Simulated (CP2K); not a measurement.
# C3H6O (allyl alcohol) at HF/3-21G

What is the vertical singlet–triplet gap of C3H6O (allyl alcohol) at HF/3-21G? 

The calculation is run with CP2K 2026.2.

2 further runs of the same task are left out: 1 that didn't finish, 1 set aside as unsound or not needed.

### Step 1. The structure to begin with

The species is C3H6O (10 atoms), meant as a singlet with charge 0. As SMILES, `C=CCO`. The coordinates come from a PBE0-D4/def2-TZVP relaxation. This is one conformer, not always the lowest.

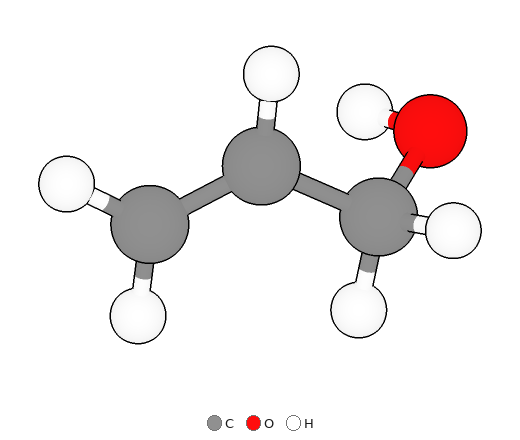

The structure, seen from a chosen angle (carbon grey, oxygen red, hydrogen white).

### Step 2. A single-point energy at HF/3-21G

Input file molecule.xyz:

```xyz
10

C     -1.094380     0.947500     0.566230
C      0.141810     0.497060     0.404200
C      0.475240    -0.869750    -0.092820
O      1.288940    -0.832690    -1.250210
H     -1.954550     0.320230     0.350790
H     -1.295520     1.949720     0.926710
H      0.991940     1.141760     0.617410
H     -0.447940    -1.439200    -0.267630
H      1.060330    -1.413160     0.654980
H      0.834130    -0.301460    -1.909630
```

Input file mol.inp:

```
&GLOBAL
 PROJECT_NAME mol
 RUN_TYPE ENERGY
 PRINT_LEVEL MEDIUM
&END GLOBAL

&FORCE_EVAL
 METHOD QS
 &DFT
  BASIS_SET_FILE_NAME ./3_21g.basis
  POTENTIAL_FILE_NAME POTENTIAL
  &QS
   METHOD GAPW
   EPS_DEFAULT 1.0E-10
  &END QS
  &MGRID
   CUTOFF 280
   REL_CUTOFF 50
   NGRIDS 4
  &END MGRID
  &POISSON
   PERIODIC NONE
   POISSON_SOLVER MULTIPOLE
  &END POISSON
  &SCF
   SCF_GUESS ATOMIC
   EPS_SCF 1.0E-07
   MAX_SCF 80
   ADDED_MOS 3
   &DIAGONALIZATION
    ALGORITHM STANDARD
   &END DIAGONALIZATION
   &MIXING
    METHOD DIRECT_P_MIXING
    ALPHA 0.4
   &END MIXING
  &END SCF
  &XC
   &XC_FUNCTIONAL NONE
   &END XC_FUNCTIONAL
   &HF
    FRACTION 1
    &SCREENING
     EPS_SCHWARZ 1.0E-10
    &END SCREENING
    &MEMORY
     MAX_MEMORY 1050
    &END MEMORY
   &END HF
  &END XC
  &PRINT
   &MOMENTS
    PERIODIC F
    REFERENCE COM
    MAX_MOMENT 1
   &END MOMENTS
   &MO ON
    ENERGIES T
    OCCUPATION_NUMBERS T
    NDIGITS 6
    &EACH
     QS_SCF 0
    &END EACH
    ADD_LAST NUMERIC
   &END MO
   &LOWDIN ON
   &END LOWDIN
   &HIRSHFELD OFF
   &END HIRSHFELD
   &MO_MOLDEN ON
    NDIGITS 8
   &END MO_MOLDEN
  &END PRINT
 &END DFT
 &SUBSYS
  &CELL
   ABC 10.2 10.4 9.8
   PERIODIC NONE
  &END CELL
  &TOPOLOGY
   COORD_FILE_NAME molecule.xyz
   COORD_FILE_FORMAT XYZ
   &CENTER_COORDINATES
   &END CENTER_COORDINATES
  &END TOPOLOGY
  &KIND C
   BASIS_SET 3-21G
   POTENTIAL ALL
   LEBEDEV_GRID 194
   RADIAL_GRID 100
  &END KIND
  &KIND O
   BASIS_SET 3-21G
   POTENTIAL ALL
   LEBEDEV_GRID 194
   RADIAL_GRID 100
  &END KIND
  &KIND H
   BASIS_SET 3-21G
   POTENTIAL ALL
   LEBEDEV_GRID 194
   RADIAL_GRID 100
  &END KIND
 &END SUBSYS
&END FORCE_EVAL
```

On the command line:

```console
OMP_NUM_THREADS=1 cp2k.psmp mol.inp > mol.out
```

The program printed:

```text
CP2K| version string:                                       CP2K version 2026.2
[...]
 GLOBAL| Method name                                                        CP2K
[...]
 GLOBAL| Run type                                                         ENERGY
[...]
 DFT| Spin restricted Kohn-Sham (RKS) calculation                            RKS
 DFT| Multiplicity                                                             1
[...]
 DFT| Charge                                                                   0
[...]
 QS| Method:                                                                GAPW
[...]
 QS| Density cutoff [a.u.]:                                                140.0
[...]
 QS| Relative density cutoff [a.u.]:                                        25.0
[...]
                             - Atoms:                                         10
[...]
                             - Spherical basis functions:                     48
[...]
 Number of electrons:                                                         32
[...]
     1 P_Mix/Diag. 0.40E+00    0.5     0.54353045      -192.0962621264 -1.92E+02
[...]
    16 DIIS/Diag.  0.14E-06    0.2     0.00000007      -190.8519176161  0.00E+00
  *** SCF run converged in    16 steps ***
[...]
  Overlap energy of the core charge distribution:               0.00001008959205
  Self energy of the core charge distribution:               -168.71120383823850
  Core Hamiltonian energy:                                    -24.61012659067679
  Hartree energy:                                              59.78211090443745
  Exchange-correlation energy:                                  0.00000000000000
  Hartree-Fock Exchange energy:                               -25.83339900561101
[...]
                     Mulliken Population Analysis
 #  Atom  Element  Kind  Atomic population                           Net charge
       1     C        1          6.411415                             -0.411415
       2     C        1          6.275687                             -0.275687
       3     C        1          6.096234                             -0.096234
       4     O        2          8.677033                             -0.677033
       5     H        3          0.789852                              0.210148
       6     H        3          0.780134                              0.219866
       7     H        3          0.762223                              0.237777
       8     H        3          0.814184                              0.185816
       9     H        3          0.769548                              0.230452
      10     H        3          0.623690                              0.376310
 # Total charge                             32.000000                  0.000000
[...]
  Dipole moment [Debye]
    X= -0.1754689E+01 Y=  0.9983039E+00 Z=  0.2902012E+00  Total=      2.0395493
 ENERGY| Total FORCE_EVAL ( QS ) energy [hartree]           -190.851917616058245
[...]
```

It took 4.8 s on 1 thread of Arm Neoverse V2, shared host; peak memory 0.53 GiB.

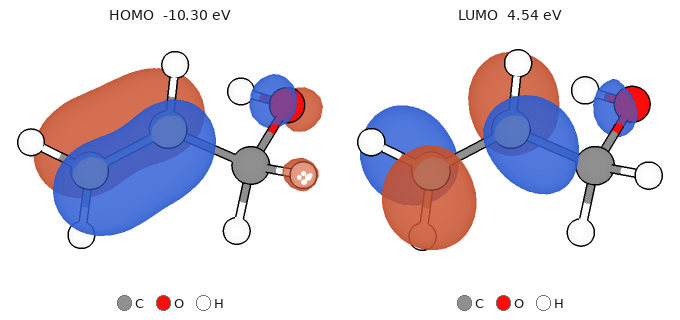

Frontier orbitals of this run, surfaces at ±0.2 Å^-3/2.

### Step 3. The triplet, same level

Input file molecule.inp:

```
&FORCE_EVAL
  METHOD QUICKSTEP
  &DFT
    BASIS_SET_FILE_NAME ./3_21g.basis
    POTENTIAL_FILE_NAME POTENTIAL
    CHARGE 0
    MULTIPLICITY 3
    UNRESTRICTED_KOHN_SHAM T
    &QS
      METHOD GAPW
      EPS_DEFAULT 1.0E-10
    &END QS
    &MGRID
      CUTOFF 280
      REL_CUTOFF 50
      NGRIDS 4
    &END MGRID
    &POISSON
      PERIODIC NONE
      POISSON_SOLVER MULTIPOLE
    &END POISSON
    &SCF
      SCF_GUESS ATOMIC
      EPS_SCF 1.0E-07
      MAX_SCF 150
      ADDED_MOS 10
      &DIAGONALIZATION
        ALGORITHM STANDARD
      &END DIAGONALIZATION
      &MIXING
        METHOD DIRECT_P_MIXING
        ALPHA 0.4
      &END MIXING
    &END SCF
    &XC
      &XC_FUNCTIONAL NONE
      &END XC_FUNCTIONAL
      ! exact exchange
      &HF
        FRACTION 1
        &SCREENING
          EPS_SCHWARZ 1.0E-10
          SCREEN_ON_INITIAL_P F
        &END SCREENING
        &INTERACTION_POTENTIAL
          POTENTIAL_TYPE COULOMB
        &END INTERACTION_POTENTIAL
        &MEMORY
          MAX_MEMORY 1050
        &END MEMORY
      &END HF
    &END XC
    ! extra output
    &PRINT
      &MOMENTS
        PERIODIC F
        REFERENCE COM
        MAX_MOMENT 1
      &END MOMENTS
      &MO ON
        ENERGIES T
        OCCUPATION_NUMBERS T
        NDIGITS 6
        &EACH
          QS_SCF 0
        &END EACH
        ADD_LAST NUMERIC
      &END MO
      &LOWDIN ON
      &END LOWDIN
      &HIRSHFELD OFF
      &END HIRSHFELD
    &END PRINT
  &END DFT
  &SUBSYS
    ! box in angstrom
    &CELL
      ABC [angstrom] 10.2 10.4 9.8
      PERIODIC NONE
    &END CELL
    &COORD
      SCALED T
      C    0.42533578   0.56656154   0.60792755
      C    0.54653088   0.52325000   0.59139388
      C    0.57922010   0.39182596   0.54067755
      O    0.65899461   0.39538942   0.42257653
      H    0.34100539   0.50624712   0.58594388
      H    0.40561618   0.66292885   0.64471122
      H    0.62987696   0.58524038   0.61315000
      H    0.48871225   0.33707115   0.52283980
      H    0.63658186   0.33957500   0.61698367
      H    0.61440539   0.44646923   0.35528878
    &END COORD
    &KIND C
      BASIS_SET 3-21G
      POTENTIAL ALL
      LEBEDEV_GRID 194
      RADIAL_GRID 100
    &END KIND
    &KIND O
      BASIS_SET 3-21G
      POTENTIAL ALL
      LEBEDEV_GRID 194
      RADIAL_GRID 100
    &END KIND
    &KIND H
      BASIS_SET 3-21G
      POTENTIAL ALL
      LEBEDEV_GRID 194
      RADIAL_GRID 100
    &END KIND
  &END SUBSYS
&END FORCE_EVAL

&GLOBAL
  PROJECT molecule
  RUN_TYPE ENERGY
  PRINT_LEVEL MEDIUM
&END GLOBAL
```

On the command line:

```console
OMP_NUM_THREADS=1 cp2k.psmp -i molecule.inp -o molecule.out
```

The program printed, shortened:

```text
CP2K| version string:                                       CP2K version 2026.2
[...]
 GLOBAL| Method name                                                        CP2K
[...]
 GLOBAL| Run type                                                         ENERGY
[...]
 DFT| Spin unrestricted (spin-polarized) Kohn-Sham calculation               UKS
 DFT| Multiplicity                                                             3
[...]
 DFT| Charge                                                                   0
[...]
 QS| Method:                                                                GAPW
[...]
 QS| Density cutoff [a.u.]:                                                140.0
[...]
 QS| Relative density cutoff [a.u.]:                                        25.0
[...]
                             - Atoms:                                         10
[...]
                             - Spherical basis functions:                     48
[...]
 Number of electrons:                                                         17
[...]
     1 P_Mix/Diag. 0.40E+00    0.6     0.37065674      -192.1974784507 -1.92E+02
[...]
    21 DIIS/Diag.  0.97E-07    0.4     0.00000006      -190.7191622711 -7.96E-13
  *** SCF run converged in    21 steps ***
[...]
  Overlap energy of the core charge distribution:               0.00001008959119
  Self energy of the core charge distribution:               -168.71120383823850
  Core Hamiltonian energy:                                    -24.21133763312762
  Hartree energy:                                              59.59128822248931
  Exchange-correlation energy:                                  0.00000000000000
  Hartree-Fock Exchange energy:                               -25.96039889456937
[...]
  Ideal and single determinant S**2 :                    2.000000       2.020889
[...]
                     Mulliken Population Analysis
 #  Atom  Element  Kind  Atomic population (alpha,beta) Net charge  Spin moment
       1     C        1         3.820793     2.584657    -0.405449     1.236136
       2     C        1         3.731040     2.544524    -0.275564     1.186516
[...]
  Dipole moment [Debye]
    X= -0.1770158E+01 Y=  0.1047460E+01 Z=  0.3260518E+00  Total=      2.0825330
 ENERGY| Total FORCE_EVAL ( QS ) energy [hartree]           -190.719162271089431
[...]
```

Run time: 8.7 s. Hardware: 1 thread of Arm Neoverse V2, shared host; peak memory 0.56 GiB.

### Step 4. What came out

Level: HF/3-21G.

| quantity | value |
| --- | --- |
| singlet: total energy | -190.85192 Eh |
| singlet: dipole moment | 2.04 D |
| singlet: HOMO energy | -10.30 eV |
| singlet: LUMO energy | 4.54 eV |
| singlet: HOMO–LUMO gap | 14.84 eV |
| triplet: total energy | -190.71916 Eh |
| triplet: dipole moment | 2.08 D |
| triplet: HOMO energy (highest over α and β) | -6.67 eV |
| triplet: LUMO energy (lowest over α and β) | 1.17 eV |
| triplet: ⟨S²⟩ | 2.021 |
| vertical energy of the triplet above the singlet | 3.612 eV |

What this shows: At this shape the triplet lies 3.61 eV (349 kJ/mol) above the singlet.
